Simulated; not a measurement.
Run report: HfH2ClOF3, geometry relaxation (part 2 of 2)

Continued. System: HfH2ClOF3. Method: RKS r2SCANh-D4/def2-SVP. The input holds or restrains some coordinates. It belongs to a series of runs on one base structure; here: pulled along the bonds that form and break, towards end B.

Geometry of the input (Å):
```
Hf 0.0000  0.0000  0.0000
Cl 0.0000  0.0000  2.8700
F  1.8671  0.0000  -0.6593
F  -0.9326  1.6157  -0.6593
F  -0.9326  -1.6157  -0.6593
O  -2.2491  0.0000  0.7473
H  -2.7942  -0.6297  0.1759
H  -1.5726  0.0000  2.0020
```

Trajectory as extended XYZ, continued:
```
8
Properties=species:S:1:pos:R:3:forces:R:3 step=3 energy=-24048.42031
Hf   -0.1570    0.0047   -0.2688   -1.1217  -0.0108   2.3368
Cl   -0.1434    0.0002    3.1182   -1.7328   0.0043  -2.0986
F     1.8176   -0.0009   -0.6481   -1.5979  -0.0319   0.4227
F    -0.9045    1.6441   -0.6970    0.7258   1.8381  -1.4022
F    -0.9108   -1.6438   -0.6983    0.5354  -1.6914  -1.4923
O    -2.1834    0.0218    0.5134    1.8837   0.3428   1.1573
H    -2.7927   -0.6443    0.1868    0.1038  -0.4076   0.3708
H    -1.3398   -0.0116    2.3112    1.2037  -0.0437   0.7056
8
Properties=species:S:1:pos:R:3:forces:R:3 step=4 energy=-24049.18145
Hf   -0.2610    0.0056   -0.3697   -0.8831   0.1494   1.2778
Cl   -0.1937   -0.0034    3.2663   -0.6338   0.0011  -1.0473
F     1.7169   -0.0051   -0.6214   -1.1975  -0.0505   0.4724
F    -0.8345    1.7506   -0.8141    0.6378   0.6311  -1.0061
F    -0.8603   -1.7362   -0.8306    0.4230  -0.5374  -1.0724
O    -2.1354    0.0255    0.4713    1.0646  -0.1628   0.5855
H    -2.7654   -0.6632    0.2194    0.2294  -0.0420   0.4051
H    -1.2806   -0.0034    2.4961    0.3595   0.0111   0.3850
8
Properties=species:S:1:pos:R:3:forces:R:3 step=5 energy=-24049.75894
Hf   -0.3193    0.0186   -0.3958   -1.2161   0.0735   0.6185
Cl   -0.1897   -0.0049    3.3000   -0.7825   0.0045  -0.9831
F     1.6276   -0.0143   -0.5441   -0.4826  -0.0520   0.5265
F    -0.7404    1.7904   -0.9799    0.3623  -0.2725  -0.5996
F    -0.8006   -1.7398   -1.0090    0.2760   0.4136  -0.6180
O    -2.1289    0.0150    0.5462    1.1705  -0.2275   0.3255
H    -2.7482   -0.6915    0.3175    0.1008   0.0447   0.3179
H    -1.3144   -0.0033    2.5825    0.5717   0.0157   0.4123
8
Properties=species:S:1:pos:R:3:forces:R:3 step=6 energy=-24050.18229
Hf   -0.3638    0.0305   -0.4296   -1.1478  -0.0803   0.4262
Cl   -0.1503   -0.0062    3.2798   -1.1072   0.0232  -0.9006
F     1.5735   -0.0251   -0.3989   -0.3759  -0.0326   0.5319
F    -0.6914    1.7751   -1.1525    0.1567  -0.4824  -0.3536
F    -0.7704   -1.6898   -1.1939    0.1565   0.6646  -0.3553
O    -2.1083   -0.0144    0.6269    1.3069  -0.1448   0.0233
H    -2.7470   -0.7021    0.3969    0.0307   0.0528   0.2330
H    -1.3562    0.0024    2.6886    0.9800  -0.0005   0.3951
8
Properties=species:S:1:pos:R:3:forces:R:3 step=7 energy=-24050.51999
Hf   -0.3985    0.0327   -0.4643   -0.7924  -0.1549   0.5957
Cl   -0.1101   -0.0006    3.2426   -1.2283   0.0347  -0.6866
F     1.5223   -0.0365   -0.2124   -0.5948  -0.0061   0.3521
F    -0.6761    1.7307   -1.3014    0.0646  -0.3951  -0.2124
F    -0.7624   -1.6172   -1.3727    0.0936   0.5599  -0.2028
O    -2.0742   -0.0464    0.6906    1.2692  -0.1184  -0.3072
H    -2.7468   -0.7021    0.4632    0.0130   0.0905   0.1744
H    -1.3682    0.0097    2.7717    1.1751  -0.0106   0.2869
8
Properties=species:S:1:pos:R:3:forces:R:3 step=8 energy=-24050.74313
Hf   -0.4231    0.0260   -0.4841   -0.7510  -0.1529   0.7294
Cl   -0.0706    0.0141    3.2196   -1.1723   0.0353  -0.4809
F     1.4504   -0.0463   -0.0315   -0.4571  -0.0066   0.1478
F    -0.6681    1.6710   -1.4211    0.0281  -0.2162  -0.0991
F    -0.7514   -1.5346   -1.5354    0.0729   0.3389  -0.0870
O    -2.0426   -0.0838    0.7363    1.0547  -0.1683  -0.5671
H    -2.7608   -0.6929    0.5108    0.0737   0.1821   0.1655
H    -1.3479    0.0168    2.8226    1.1509  -0.0123   0.1914
8
Properties=species:S:1:pos:R:3:forces:R:3 step=9 energy=-24050.83948
Hf   -0.4377   -0.0028   -0.4862   -0.8334  -0.1862   0.6769
Cl   -0.0536    0.1224    3.2144   -1.1260  -0.0164  -0.4058
F     1.4027   -0.1248    0.0389   -0.2176  -0.0242   0.1197
F    -0.6426    1.6542   -1.4057   -0.0079  -0.0838  -0.0243
F    -0.7236   -1.4380   -1.7081    0.0303   0.2114   0.0159
O    -2.0232   -0.1853    0.7644    1.2068   0.0796  -0.6032
H    -2.8026   -0.7071    0.5550   -0.1613  -0.0141   0.0675
H    -1.3335    0.0517    2.8445    1.1092   0.0336   0.1532
8
Properties=species:S:1:pos:R:3:forces:R:3 step=10 energy=-24050.87067
Hf   -0.4533   -0.0331   -0.4978   -0.8876  -0.4021   0.6231
Cl   -0.0126    0.2884    3.1912   -1.3722  -0.1999  -0.4243
F     1.3366   -0.2268    0.1572   -0.2350  -0.0217  -0.0660
F    -0.6171    1.6608   -1.3621   -0.0069  -0.0934   0.0948
F    -0.6957   -1.3436   -1.8749    0.0579   0.3200   0.3043
O    -2.0084   -0.3072    0.7774    0.4043  -0.2024  -0.9428
H    -2.8771   -0.7173    0.5887    0.7244   0.3819   0.2079
H    -1.2862    0.0492    2.8374    1.3151   0.2177   0.2031
8
Properties=species:S:1:pos:R:3:forces:R:3 step=11 energy=-24050.93416
Hf   -0.4585   -0.0671   -0.5026   -0.9397  -0.2956   0.9304
Cl   -0.0403    0.4812    3.1494   -1.2010  -0.2876  -0.4139
F     1.3028   -0.3955    0.1557   -0.0584  -0.0464  -0.0328
F    -0.5720    1.7073   -1.1909   -0.0140  -0.0053   0.0300
F    -0.7206   -1.2390   -1.9827    0.0031   0.1062   0.0764
O    -1.9870   -0.4267    0.7783    0.8615   0.1326  -0.8518
H    -2.8606   -0.8049    0.6114    0.2060   0.1042   0.0938
H    -1.2777    0.1151    2.7985    1.1426   0.2920   0.1680
8
Properties=species:S:1:pos:R:3:forces:R:3 step=12 energy=-24050.94259
Hf   -0.4545   -0.0837   -0.4933   -0.9518  -0.2781   0.7636
Cl   -0.0778    0.6718    3.1364   -1.4008  -0.6487  -0.5797
F     1.2931   -0.5316    0.1441   -0.1841   0.0029  -0.0546
F    -0.5351    1.7368   -1.0782    0.0154  -0.1994   0.1006
F    -0.7526   -1.1558   -2.0475    0.0405   0.2037   0.2390
O    -1.9830   -0.5001    0.7698    1.1916   0.2996  -0.7865
H    -2.8579   -0.8688    0.6203   -0.0239  -0.0045   0.0454
H    -1.2462    0.1017    2.7658    1.3131   0.6244   0.2722
8
Properties=species:S:1:pos:R:3:forces:R:3 step=13 energy=-24051.01000
Hf   -0.4491   -0.1168   -0.5071   -1.1105  -0.3286   1.0980
Cl   -0.1531    0.8443    3.0687   -0.9916  -0.5921  -0.4782
F     1.2584   -0.6925    0.1177   -0.0115  -0.0219  -0.0321
F    -0.4667    1.7519   -0.8960    0.0089  -0.0475   0.0066
F    -0.7713   -1.0223   -2.1514    0.0142   0.0620   0.0471
O    -1.9442   -0.6109    0.7590    1.0633   0.3783  -0.8045
H    -2.8390   -0.9617    0.7296    0.0891   0.0185  -0.0134
H    -1.2491    0.1782    2.6968    0.9379   0.5313   0.1766
8
Properties=species:S:1:pos:R:3:forces:R:3 step=14 energy=-24050.97553 accepted=F
Hf   -0.4614   -0.1398   -0.4647   -1.0997  -0.4226   0.6012
Cl   -0.1893    1.0357    3.0590   -1.1308  -1.0587  -0.7636
F     1.2338   -0.8106    0.1044   -0.0993   0.0179   0.0163
F    -0.4193    1.7462   -0.7645   -0.0118  -0.1168   0.0545
F    -0.7823   -0.9076   -2.1877    0.0465   0.1447   0.3506
O    -1.9779   -0.6983    0.7496    1.2801   0.5191  -0.7573
H    -2.8699   -1.0528    0.7198    0.0484   0.0166   0.0340
H    -1.1478    0.1975    2.6013    0.9667   0.8997   0.4645
8
Properties=species:S:1:pos:R:3:forces:R:3 step=15 energy=-24051.01337
Hf   -0.4470   -0.1224   -0.4957   -1.1019  -0.3516   1.0194
Cl   -0.1956    0.9309    3.0566   -0.9850  -0.7758  -0.5178
F     1.2564   -0.7462    0.0946   -0.0119  -0.0107   0.0026
F    -0.4404    1.7494   -0.8605    0.0109   0.0002   0.0128
F    -0.7862   -0.9774   -2.1625    0.0079   0.0444   0.0556
O    -1.9436   -0.6312    0.7610    1.1592   0.4080  -0.7674
H    -2.8346   -0.9867    0.7350    0.0011  -0.0112  -0.0070
H    -1.2230    0.1538    2.6889    0.9198   0.6968   0.2017
8
Properties=species:S:1:pos:R:3:forces:R:3 step=16 energy=-24051.01920
Hf   -0.4415   -0.1348   -0.4943   -1.0880  -0.3580   1.0699
Cl   -0.2202    0.9769    3.0421   -0.9393  -0.7524  -0.5032
F     1.2605   -0.7985    0.0568   -0.0197  -0.0030   0.0110
F    -0.4133    1.7473   -0.7976    0.0089   0.0093  -0.0049
F    -0.8084   -0.9349   -2.1810    0.0006   0.0295   0.0276
O    -1.9285   -0.6610    0.7670    1.1562   0.4423  -0.7799
H    -2.8152   -1.0270    0.7480   -0.0056  -0.0191  -0.0093
H    -1.2473    0.2024    2.6764    0.8868   0.6513   0.1889
8
Properties=species:S:1:pos:R:3:forces:R:3 step=17 energy=-24051.02478
Hf   -0.4431   -0.1377   -0.4932   -1.0760  -0.3355   1.1241
Cl   -0.2268    1.0058    3.0335   -0.8663  -0.6879  -0.4839
F     1.2454   -0.8376    0.0533   -0.0052  -0.0009  -0.0073
F    -0.3881    1.7488   -0.7661    0.0057   0.0081   0.0031
F    -0.8299   -0.8973   -2.1925   -0.0011  -0.0070  -0.0060
O    -1.9238   -0.6729    0.7729    1.1309   0.4602  -0.8069
H    -2.7913   -1.0826    0.7455    0.0017  -0.0086   0.0015
H    -1.2564    0.2438    2.6640    0.8102   0.5716   0.1755
```

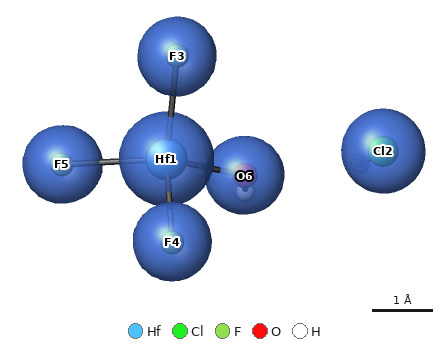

Isosurface of the electron density at 1.5 e/Å³ (blue), seen from the side. At this value the surface falls into seven separate pieces. It is pinched off along the Hf···Cl (3.71 Å), Hf–F (1.90 Å) and Hf–O (2.02 Å) contacts. On the grid the lowest density along these lines, outside the cores, is 0.03 e/Å³ (Hf···Cl, 3.71 Å), 0.85 e/Å³ (Hf–F, 1.90 Å), 0.69 e/Å³ (Hf–O, 2.02 Å) and 2.3 e/Å³ (O–H, 0.96 Å).

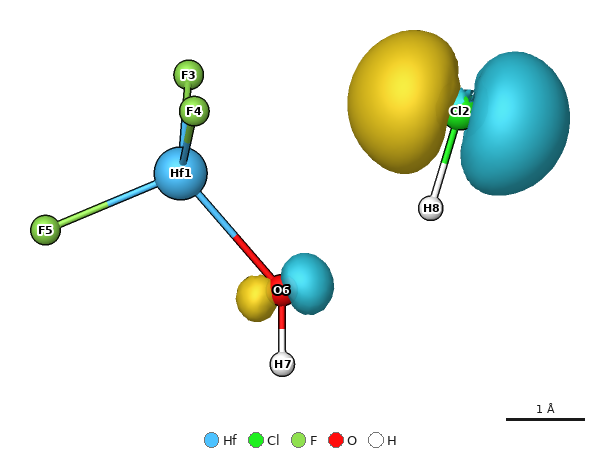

The HOMO−1 at ±0.2 Å⁻³ᐟ² (yellow and cyan are the two phases), seen at a tilt. Its energy is −8.82 eV.

Key numbers:

- outcome: converged under the restraints of the input
- total energy: −24051.0248 eV
- mean-field energy: −24050.9832 eV
- largest force (length of the vector) at the end, held atoms and coordinates included: 1.592 eV/Å
- wall time: 1.7 min (CPU time 6.2 min)
- peak memory: 0.34 GiB

Hardware: 4 threads of Intel Xeon Platinum 8259CL (Skylake/Cascade Lake). The host was shared with other jobs. The program was a development build.
